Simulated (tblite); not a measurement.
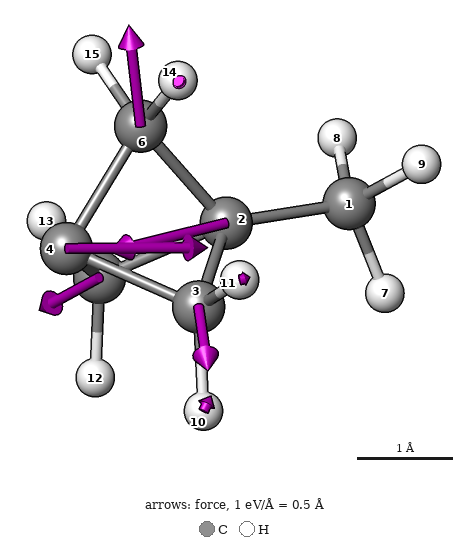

Starting geometry of C6H9 (multiplicity 2) with the computed forces as purple arrows. Style: ball-and-stick. Shown at a tilt.

Method: tblite 0.8.0, GFN2-xTB geometry optimisation, gas phase. 

> Is this structure relaxed? If not, where do the atoms go?

It isn't relaxed: the largest force vector, on a C atom, is 3.33 eV/Å. The final displacements follow the starting forces only in part (cosine between the two patterns 0.62). The energy falls by 0.497 eV in 16 geometry steps. An H atom moves most after the best rigid fit: 0.091 Å. Largest moves by element: H 0.091 Å, C 0.089 Å. Some distances before and after: C–C 1.494 → 1.511 Å, C–H 1.100 → 1.086 Å, C–C 1.548 → 1.534 Å, C–C 1.523 → 1.534 Å. Bond angles that change, for instance: C–C–C 79.0° → 70.6°, C–C–C 78.1° → 70.6°, C–C–C 83.8° → 89.8°.

Cost: the GFN2-xTB geometry optimisation behind this (15 atoms in its input) took 0.06 s on one thread of Arm Neoverse V2, with a peak memory of 0.18 GiB. The host was shared with other jobs.
